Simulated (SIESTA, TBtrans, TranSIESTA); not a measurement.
# Ir(111) with the stacking steps -: electron transport

A study of how the conductance of Ir(111) with the stacking steps - changes with the level of theory. The current runs along the third cell vector; the first and last atoms are layers of the leads.

Calculated with SIESTA 5.4.2, TranSIESTA 5.4.2 and TBtrans 5.4.2; PBE, numerical atomic orbitals (DZP), PseudoDojo norm-conserving files converted to PSML; other levels are named step by step, in the first sound run; inputs show where later runs differ.

### 1. The structure

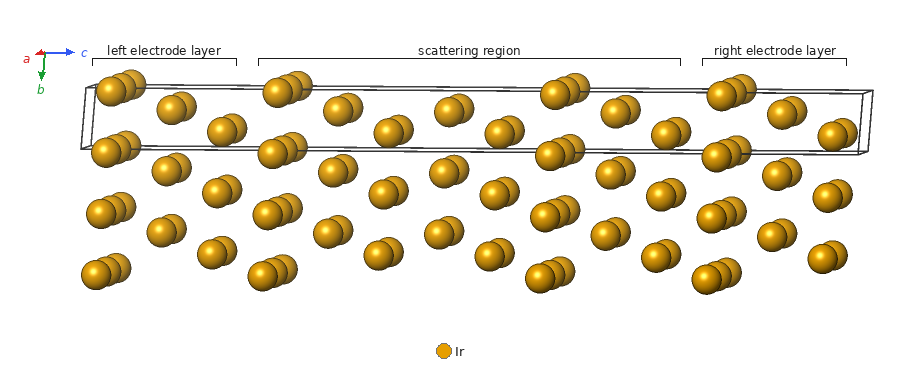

The cell as given, from the side, with the c axis across the page (iridium orange). 2×3×1 cells are drawn. Some periodic images of atoms are drawn too.

The cell holds 14 atoms: 14 Ir. Cell: a = 2.737 Å, b = 2.737 Å, c = 31.281 Å, α = 90.0°, β = 90.0°, γ = 60.0°. Regions: left electrode layer, 3 atoms (3 Ir); scattering region, 8 atoms (8 Ir); right electrode layer, 3 atoms (3 Ir). The structure's axis is c.

As a file:

```cif
data_structure
_symmetry_space_group_name_H-M 'P 1'
_symmetry_Int_Tables_number 1
_cell_length_a 2.7365
_cell_length_b 2.7365
_cell_length_c 31.2808
_cell_angle_alpha 90.000
_cell_angle_beta 90.000
_cell_angle_gamma 60.000
_cell_volume 202.86
loop_
_atom_site_label
_atom_site_type_symbol
_atom_site_fract_x
_atom_site_fract_y
_atom_site_fract_z
_atom_site_occupancy
Ir1 Ir 0.00000 0.00000 0.03571 1
Ir2 Ir 0.33333 0.33333 0.10714 1
Ir3 Ir 0.66667 0.66667 0.17857 1
Ir4 Ir 0.00000 0.00000 0.25000 1
Ir5 Ir 0.33333 0.33333 0.32143 1
Ir6 Ir 0.66667 0.66667 0.39286 1
Ir7 Ir 0.33333 0.33333 0.46429 1
Ir8 Ir 0.66667 0.66667 0.53571 1
Ir9 Ir 0.00000 0.00000 0.60714 1
Ir10 Ir 0.33333 0.33333 0.67857 1
Ir11 Ir 0.66667 0.66667 0.75000 1
Ir12 Ir 0.00000 0.00000 0.82143 1
Ir13 Ir 0.33333 0.33333 0.89286 1
Ir14 Ir 0.66667 0.66667 0.96429 1
```

### 2. Bulk run of the lead

First the electrode alone: a periodic run of one principal layer, saved for the self-energies. Its Fermi level is the reference for all that follows.

ELEC.fdf reads:

```
SystemLabel ELEC
NumberOfAtoms 3
NumberOfSpecies 1
%block ChemicalSpeciesLabel
  1 77 Ir
%endblock ChemicalSpeciesLabel
LatticeConstant 1.0 Ang
%block LatticeVectors
  2.736503 0.000000 0.000000
  1.368252 2.369881 0.000000
  0.000000 0.000000 6.703037
%endblock LatticeVectors
AtomicCoordinatesFormat Ang
%block AtomicCoordinatesAndAtomicSpecies
  0.000000 0.000000 1.117173 1
  1.368252 0.789960 3.351518 1
  2.736503 1.579921 5.585864 1
%endblock AtomicCoordinatesAndAtomicSpecies
XC.Functional GGA
XC.Authors PBE
PAO.BasisSize DZP
PAO.EnergyShift 0.01 Ry
PAO.SplitNorm 0.15
Mesh.Cutoff 300 Ry
ElectronicTemperature 300 K
Spin non-polarized
MaxSCFIterations 200
SCF.MustConverge true
SCF.DM.Tolerance 0.0001
SCF.H.Tolerance 0.001 eV
SCF.Mixer.Method Pulay
SCF.Mixer.Weight 0.05
SCF.Mixer.History 10
WriteMullikenPop 1
%block kgrid.MonkhorstPack
  10 0 0 0.0
  0 10 0 0.0
  0 0 14 0.0
%endblock kgrid.MonkhorstPack
Diag.ParallelOverK true
TS.HS.Save true
TS.DE.Save true
```

Run with:

```bash
$ OMP_NUM_THREADS=1 mpirun -n 4 siesta ELEC.fdf > dzp.lead.out
```

The log of the run:

```text
[set-up: chosen lines alone; mixer, timer, moment and ruler lines and repeats of a warning are left out throughout]
                           *  WELCOME TO SIESTA  *
reinit: Reading from file ELEC.fdf
reinit: System Label: ELEC
Semicore shell(s) with  8 electrons included in the valence for Ir
%block PAO.Basis                 # Define Basis set
# WARNING: This information might be incomplete!
Ir                    5                    # Species label, number of l-shells
 n=5   0   1                         # n, l, Nzeta
   2.552
   1.000
 n=6   0   2                         # n, l, Nzeta
   5.960      4.325
   1.000      1.000
 n=5   1   1                         # n, l, Nzeta
   3.009
   1.000
 n=6   1   1                         # n, l, Nzeta
   5.960
   1.000
 n=5   2   2                         # n, l, Nzeta
   4.830      3.273
   1.000      1.000
%endblock PAO.Basis
siesta: System type = bulk
initatomlists: Number of atoms, orbitals, and projectors:      3    57    96
redata: Spin configuration                          = none
redata: Mesh Cutoff                                 =   300.0000 Ry
redata: Max. number of SCF Iter                     =      200
Total number of electrons:    51.000000
siesta: k-grid: Number of k-points = 760
Attempting to read DM from file... Failed...
InitMesh: MESH = 30 x 30 x 72 = 64800
InitMesh: Mesh cutoff (required, used) =   300.000   318.877 Ry
[...]
iscf     Eharris(eV)        E_KS(eV)     FreeEng(eV)     dDmax    Ef(eV) dHmax(eV)
   scf:    1    -9450.890556    -9392.293867    -9392.298752  1.847895  0.755101  8.622790
   scf:    2    -9394.086833    -9393.201112    -9393.206111  0.062303  0.562540  7.822397
   scf:    3    -9399.392249    -9397.331845    -9397.338547  0.584366 -1.341195  0.091643
   scf:    4    -9397.335403    -9397.334639    -9397.341278  0.014755 -1.286039  0.225988
   scf:    5    -9397.340208    -9397.337570    -9397.344208  0.020800 -1.313720  0.012367
   scf:    6    -9397.337230    -9397.337438    -9397.344041  0.002280 -1.304071  0.050246
   scf:    7    -9397.337673    -9397.337591    -9397.344213  0.003571 -1.316808  0.007224
   scf:    8    -9397.337596    -9397.337593    -9397.344212  0.000196 -1.317236  0.006413
   scf:    9    -9397.337593    -9397.337593    -9397.344214  0.000697 -1.319376  0.000790
mix: Pulay -- inversion failed, > SVD [rank/size] 4 / 8
   scf:   10    -9397.337593    -9397.337593    -9397.344214  0.000107 -1.318980  0.002190
   scf:   11    -9397.337593    -9397.337593    -9397.344214  0.000058 -1.319153  0.001757
   scf:   12    -9397.337593    -9397.337593    -9397.344214  0.000137 -1.319542  0.000893
   scf:   13    -9397.337592    -9397.337593    -9397.344214  0.000099 -1.319856  0.000010
SCF Convergence by DM+H criterion
max |DM_out - DM_in|         :     0.0000986492
max |H_out - H_in|      (eV) :     0.0000102169
SCF cycle converged after 13 iterations
[...]
siesta: E_KS(eV) =            -9397.3376
[...]
Max    0.000011    constrained
[...]
siesta: Final energy (eV):
siesta:  Band Struct. =   -1629.778564
siesta:       Kinetic =    2622.055575
siesta:       Hartree =    1211.945550
siesta:         Edftu =       0.000000
siesta:       Eso     =       0.000000
siesta:    Ext. field =       0.000000
siesta:         Exch. =   -1671.471693
siesta:         Corr. =    -111.625447
siesta:     Bulk bias =       0.000000
siesta:   Exch.-corr. =   -1783.097141
siesta:  Ion-electron =   -5404.592903
siesta:       Ion-ion =   -6043.648674
siesta:       Ekinion =       0.000000
siesta: D3 dispersion =       0.000000
siesta:         Total =   -9397.337593
siesta:         Fermi =      -1.319856
[...]
WARNING: BASIS_ENTHALPY and BASIS_HARRIS_ENTHALPY files are deprecated. They will be removed in future releases.
[...]
Mulliken Atomic Populations:
Atom #   charge [q] valence [e]  Species
     1     0.000000   17.000000  Ir
     2    -0.000000   17.000000  Ir
     3     0.000000   17.000000  Ir
--------------------
 Total    -0.000000
[...]
Job completed
Job completed
```

The job ended after 12 s (4 MPI ranks of Arm Neoverse V2, shared host; peak memory 0.66 GiB).

Numbers from this step:

```yaml
free_energy: -9397.3442 eV
fermi_energy: -1.320 eV
orbitals: 57
largest_coupling_past_the_next_principal_layer: 0 eV
```

SIESTA lists orbital radii in bohr. The longest on the lead's atoms, 5.96 bohr, is 3.15 Å, so two such orbitals overlap up to 6.31 Å; the nearest atoms of layers two apart are 9.08 Å apart. The projectors of the pseudopotentials let the Hamiltonian reach a little farther than the overlap.

A principal layer may touch only the next one. The stored Hamiltonian has no element past the next layer.

### 3. The junction at zero bias, case PBE, DZP

This step: PBE, numerical atomic orbitals (DZP), PseudoDojo norm-conserving files converted to PSML; open system by non-equilibrium Green functions (TranSIESTA 5.4.2).

The scattering region is made self-consistent with the leads attached; the density comes from a contour in the complex plane, and the charge is free to flow in or out.

DEV.fdf reads:

```
SystemLabel DEV
NumberOfAtoms 14
NumberOfSpecies 1
%block ChemicalSpeciesLabel
  1 77 Ir
%endblock ChemicalSpeciesLabel
LatticeConstant 1.0 Ang
%block LatticeVectors
  2.736503 0.000000 0.000000
  1.368252 2.369881 0.000000
  0.000000 0.000000 31.280838
%endblock LatticeVectors
AtomicCoordinatesFormat Ang
%block AtomicCoordinatesAndAtomicSpecies
  0.000000 0.000000 1.117173 1
  1.368252 0.789960 3.351518 1
  2.736503 1.579921 5.585864 1
  0.000000 0.000000 7.820209 1
  1.368252 0.789960 10.054555 1
  2.736503 1.579921 12.288900 1
  1.368252 0.789960 14.523246 1
  2.736503 1.579921 16.757592 1
  0.000000 0.000000 18.991937 1
  1.368252 0.789960 21.226283 1
  2.736503 1.579921 23.460628 1
  0.000000 0.000000 25.694974 1
  1.368252 0.789960 27.929319 1
  2.736503 1.579921 30.163665 1
%endblock AtomicCoordinatesAndAtomicSpecies
XC.Functional GGA
XC.Authors PBE
PAO.BasisSize DZP
PAO.EnergyShift 0.01 Ry
PAO.SplitNorm 0.15
Mesh.Cutoff 300 Ry
ElectronicTemperature 300 K
Spin non-polarized
MaxSCFIterations 200
SCF.MustConverge true
SCF.DM.Tolerance 0.002
SCF.H.Tolerance 0.03 eV
TS.SCF.DM.Tolerance 0.0001
TS.SCF.H.Tolerance 2.205e-04 Ry
SCF.Mixer.Method Pulay
SCF.Mixer.Weight 0.05
SCF.Mixer.History 10
WriteMullikenPop 1
%block kgrid.MonkhorstPack
  10 0 0 0.0
  0 10 0 0.0
  0 0 2 0.0
%endblock kgrid.MonkhorstPack
%block TS.Elecs
  Left
  Right
%endblock TS.Elecs
%block TS.Elec.Left
  HS ELEC.TSHS
  DM-init bulk
  chemical-potential Left
  semi-inf-direction -A3
  electrode-position 1
  bulk true
  Eta 0.0001 eV
  Out-of-core true
  tbt.Out-of-core false
%endblock TS.Elec.Left
%block TS.Elec.Right
  HS ELEC.TSHS
  DM-init bulk
  chemical-potential Right
  semi-inf-direction +A3
  electrode-position end -1
  bulk true
  Eta 0.0001 eV
  Out-of-core true
  tbt.Out-of-core false
%endblock TS.Elec.Right
%block TS.ChemPots
  Left
  Right
%endblock TS.ChemPots
%block TS.ChemPot.Left
  mu V/2
  contour.eq
    begin
      C-Left
      T-Left
    end
%endblock TS.ChemPot.Left
%block TS.Contour.C-Left
  part circle
  from -120.0 eV + V/2 to -10 kT + V/2
  points 40
  method g-legendre
%endblock TS.Contour.C-Left
%block TS.Contour.T-Left
  part tail
  from prev to inf
  points 10
  method g-fermi
%endblock TS.Contour.T-Left
%block TS.ChemPot.Right
  mu -V/2
  contour.eq
    begin
      C-Right
      T-Right
    end
%endblock TS.ChemPot.Right
%block TS.Contour.C-Right
  part circle
  from -120.0 eV - V/2 to -10 kT - V/2
  points 40
  method g-legendre
%endblock TS.Contour.C-Right
%block TS.Contour.T-Right
  part tail
  from prev to inf
  points 10
  method g-fermi
%endblock TS.Contour.T-Right
TS.Elecs.Neglect.Principal true
TS.Contours.Eq.Pole 2.5 eV
%block TS.Contours.nEq
  neq
%endblock TS.Contours.nEq
%block TS.Contour.nEq.neq
  part line
  from -|V|/2 - 5 kT to |V|/2 + 5 kT
  delta 0.02 eV
  method mid-rule
%endblock TS.Contour.nEq.neq
Diag.ParallelOverK true
SaveElectrostaticPotential true
DM.UseSaveDM true
SolutionMethod transiesta
TS.Voltage 0 eV
TS.SCF.dQ.Converge false
TS.Contours.nEq.Eta 0.005 eV
```

Run with:

```bash
$ OMP_NUM_THREADS=1 mpirun -n 4 siesta DEV.fdf > dzp.scf0.out
```

The log of the run:

```text
[set-up: chosen lines alone; mixer, timer, moment and ruler lines and repeats of a warning are left out throughout]
                           *  WELCOME TO SIESTA  *
reinit: Reading from file DEV.fdf
reinit: System Label: DEV
Semicore shell(s) with  8 electrons included in the valence for Ir
# WARNING: This information might be incomplete!
siesta: System type = bulk
initatomlists: Number of atoms, orbitals, and projectors:     14   266   448
redata: Spin configuration                          = none
redata: Mesh Cutoff                                 =   300.0000 Ry
redata: Max. number of SCF Iter                     =      200
Total number of electrons:   238.000000
siesta: k-grid: Number of k-points = 116
Electrode: Left has very few k-points in the semi-infinite direction, at least 20 is recommended.
ts: Voltage                                         =    0.0000 Volts
ts: Electronic temperature                          =  300.000000 K
ts: Solution method                                 =    BTD
ts:           >> Electrodes <<
ts: >> Left
ts:   Semi-infinite direction for electrode         = negative wrt. E3
ts:   Chemical shift                                =    0.000000 eV
ts:   Electronic temperature                        =  300.000000 K
ts:   Bulk H, S in electrode region                 =    T
ts: >> Right
ts:   Semi-infinite direction for electrode         = positive wrt. E3
ts:   Chemical shift                                =    0.000000 eV
ts:   Electronic temperature                        =  300.000000 K
ts:   Bulk H, S in electrode region                 =    T
ts:            >> Residual contour <<
ts:    Number of poles                              =   16
ts:          >> Equilibrium contour <<
 Left principal cell is perfect!
 Right principal cell is perfect!
Attempting to read DM, EDM from TSDE file... Failed...
Attempting to read DM from file... Failed...
transiesta: Initialization run using siesta
InitMesh: MESH = 30 x 30 x 360 = 324000
InitMesh: Mesh cutoff (required, used) =   300.000   366.058 Ry
[...]
iscf     Eharris(eV)        E_KS(eV)     FreeEng(eV)     dDmax    Ef(eV) dHmax(eV)
   scf:    1   -44101.234505   -43829.678513   -43829.702499  1.848943  0.777109 26.904822
   scf:    2   -43479.546595   -43721.318427   -43721.346929  0.167338  0.104778184.832409
   scf:    3   -43708.626638   -43819.819585   -43819.846540  0.228653  0.571689 78.770870
   scf:    4   -43821.056704   -43820.461329   -43820.488337  0.010980  0.596739 76.096347
   scf:    5   -43857.313763   -43843.771136   -43843.800548  0.460412 -1.814202 55.099885
   scf:    6   -43857.134009   -43853.092920   -43853.122580  0.144494 -2.568894 14.273651
   scf:    7   -43853.761616   -43853.507546   -43853.537077  0.006655 -2.541622 12.184760
   scf:    8   -43854.076973   -43854.123802   -43854.152358  0.016615 -2.539714  0.839536
   scf:    9   -43853.407097   -43853.876117   -43853.904007  0.009134 -2.545371  7.836649
   scf:   10   -43854.204081   -43854.108139   -43854.136554  0.005984 -2.540644  1.586637
   scf:   11   -43848.692665   -43852.210425   -43852.237158  0.020822 -2.568248 24.083239
   scf:   12   -43852.069923   -43853.900175   -43853.929374  0.031180 -2.555561  8.589232
   scf:   13   -43854.110320   -43854.016082   -43854.045184  0.002949 -2.562299  5.946441
   scf:   14   -43854.137536   -43854.141908   -43854.170621  0.006498 -2.564559  0.149026
   scf:   15   -43854.141668   -43854.141913   -43854.170643  0.000369 -2.564919  0.140751
   scf:   16   -43854.141772   -43854.141942   -43854.170657  0.000247 -2.566265  0.113761
   scf:   17   -43854.138535   -43854.140963   -43854.169715  0.000388 -2.564777  0.553656
   scf:   18   -43854.142068   -43854.141988   -43854.170706  0.000458 -2.567588  0.018198
SCF Convergence by DM+H criterion
max |DM_out - DM_in|         :     0.0004584337
max |H_out - H_in|      (eV) :     0.0181983779
SCF cycle converged after 18 iterations
[...]
*  WELCOME TO TRANSIESTA  *
[...]
transiesta: Initializing bulk DM in electrodes.
[...]
transiesta: Charge distribution, target =    238.00000
Total charge                  [Q]  :    237.99855
Device                        [D]  :    135.50604
Left                          [E1] :    50.50633
Left                 / device [C1] :     0.49248
Right                         [E2] :    50.50633
Right                / device [C2] :     0.49370
Other                         [O]  :      0.49367
Excess charge                [dQ]  : -1.44826E-03
ts-q:         D        E1        C1        E2        C2         dQ
ts-q:   135.577    50.506     0.502    50.506     0.515  0.100E+00
[...]
iscf     Eharris(eV)        E_KS(eV)     FreeEng(eV)     dDmax    Ef(eV) dHmax(eV)
ts-scf:    1   -50043.019142   -50042.530480   -50042.530480  0.012604 -2.567588  3.396163
ts-q:   134.565    50.506     0.446    50.506     0.366 -0.112E+01
ts-scf:    2   -49979.250217   -50030.616818   -50030.616818  0.089124 -2.567588 47.614196
ts-q:   135.512    50.506     0.497    50.506     0.484 -0.142E-02
ts-scf:    3   -50046.443938   -50041.751616   -50041.751616  0.070414 -2.567588  2.531173
ts-q:   135.498    50.506     0.490    50.506     0.494 -0.108E-01
ts-scf:    4   -50041.872649   -50041.853137   -50041.853137  0.006349 -2.567588  0.849638
ts-q:   135.500    50.506     0.496    50.506     0.498 -0.463E-03
ts-scf:    5   -50042.216907   -50042.032795   -50042.032795  0.003427 -2.567588  0.556495
ts-q:   135.504    50.506     0.495    50.506     0.497  0.176E-02
ts-scf:    6   -50041.973499   -50042.002278   -50042.002278  0.000871 -2.567588  0.059599
ts-q:   135.505    50.506     0.495    50.506     0.496  0.236E-02
ts-scf:    7   -50041.986261   -50041.993926   -50041.993926  0.000562 -2.567588  0.027033
ts-q:   135.506    50.506     0.494    50.506     0.495  0.180E-02
ts-scf:    8   -50041.950458   -50041.972550   -50041.972550  0.000427 -2.567588  0.045286
ts-q:   135.505    50.506     0.494    50.506     0.495  0.784E-03
ts-scf:    9   -50041.964387   -50041.969121   -50041.969121  0.000121 -2.567588  0.018647
ts-q:   135.506    50.506     0.494    50.506     0.495  0.133E-02
ts-scf:   10   -50041.971157   -50041.969800   -50041.969800  0.000163 -2.567588  0.034458
ts-q:   135.503    50.506     0.494    50.506     0.495 -0.144E-02
ts-scf:   11   -50042.008650   -50041.991169   -50041.991169  0.000536 -2.567588  0.185516
ts-q:   135.506    50.506     0.494    50.506     0.495  0.940E-03
ts-scf:   12   -50041.987860   -50041.988064   -50041.988064  0.000187 -2.567588  0.004347
ts-q:   135.505    50.506     0.494    50.506     0.495  0.897E-03
ts-scf:   13   -50041.988878   -50041.988498   -50041.988498  0.000018 -2.567588  0.003119
ts-q:   135.505    50.506     0.494    50.506     0.495  0.925E-03
ts-scf:   14   -50041.989540   -50041.989001   -50041.989001  0.000039 -2.567588  0.001636
SCF Convergence by DM+H criterion
max |DM_out - DM_in|         :     0.0000387669
max |H_out - H_in|      (eV) :     0.0016357374
     Q(TS) - Q(dev)          :     0.0009251132
SCF cycle converged after 14 iterations
[...]
siesta: E_KS(eV) =           -43854.1714
[...]
Max    0.286243    constrained
[...]
Max    0.285180    constrained
[...]
transiesta: Charge distribution, target =    238.00000
Total charge                  [Q]  :    238.00093
Device                        [D]  :    135.50548
Left                          [E1] :    50.50633
Left                 / device [C1] :     0.49423
Right                         [E2] :    50.50633
Right                / device [C2] :     0.49488
Other                         [O]  :      0.49367
Excess charge                [dQ]  :  9.25113E-04
[...]
siesta: Final energy (eV):
siesta:  Band Struct. =   -7906.696471
siesta:       Kinetic =   12236.720930
siesta:       Hartree =    5354.829844
siesta:         Edftu =       0.000000
siesta:       Eso     =       0.000000
siesta:    Ext. field =       0.000000
siesta:         Exch. =   -7800.241709
siesta:         Corr. =    -520.924117
siesta:     Bulk bias =       0.000000
siesta:   Exch.-corr. =   -8321.165826
siesta:  Ion-electron =  -24921.058221
siesta:       Ion-ion =  -28203.498174
siesta:       Ekinion =       0.000000
siesta: D3 dispersion =       0.000000
siesta:         Total =  -43854.171446
ts:         E-dN  =       0.000000
ts:     Band Stru =   -4517.496663
ts:       Kinetic =    7003.343889
ts:      Ion-elec =  -25875.498735
ts:         Total =  -50041.989001
siesta:         Fermi =      -2.567588
siesta: Atomic forces (eV/Ang):
siesta:      1    0.000000   -0.000000   -0.005175
siesta:      2   -0.000002    0.000002    0.012658
siesta:      3   -0.000001   -0.000003    0.252412
siesta:      4   -0.000001   -0.000001    0.058829
siesta:      5    0.000001    0.000004   -0.109720
siesta:      6   -0.000030   -0.000022   -0.268339
siesta:      7    0.000030    0.000021    0.285180
siesta:      8   -0.000001   -0.000003    0.088244
siesta:      9    0.000002    0.000001   -0.105045
siesta:     10   -0.000001    0.000002    0.022229
siesta:     11    0.000000   -0.000003    0.057713
siesta:     12    0.000004    0.000002   -0.286243
siesta:     13   -0.000002    0.000002   -0.007856
siesta:     14    0.000002   -0.000001    0.005271
siesta: ----------------------------------------
siesta:    Tot    0.000001    0.000000    0.000159
[...]
WARNING: BASIS_ENTHALPY and BASIS_HARRIS_ENTHALPY files are deprecated. They will be removed in future releases.
[...]
Mulliken Atomic Populations:
Atom #   charge [q] valence [e]  Species
     1     0.000000   17.000000  Ir
     2    -0.000013   17.000013  Ir
     3    -0.000268   17.000268  Ir
     4    -0.000056   17.000056  Ir
     5     0.008693   16.991307  Ir
     6    -0.008838   17.008838  Ir
     7    -0.008620   17.008620  Ir
     8     0.008756   16.991244  Ir
     9     0.000364   16.999636  Ir
    10    -0.000886   17.000886  Ir
    11     0.000550   16.999450  Ir
    12    -0.000607   17.000607  Ir
    13     0.000001   16.999999  Ir
    14     0.000000   17.000000  Ir
--------------------
 Total    -0.000925
[...]
Job completed
Job completed
```

Run time: 1.7 min. Hardware: 4 MPI ranks; peak memory 0.94 GiB.

Numbers from this step:

| Property | Result |
| --- | --- |
| orbitals | 266 |
| excess charge of the open region | 9.25e-4 e |

The open region is not held to a fixed charge; it ends 9.3e-4 electron over neutrality, which is small.

(Continued in part 2 of 4.)

[Logs are printed without paths, hosts, clocks, repeated set-up lines and the standing remarks that a program may print on its own settings, such as how far it seeks lower states.]

[Hosts, paths, dates, database ids (printed as entryN), source tags and the programs' standing remarks are cut or masked in the printed files.]

[The hand estimate by Mott's formula is printed only where it lies within 25 % of the full integral.]
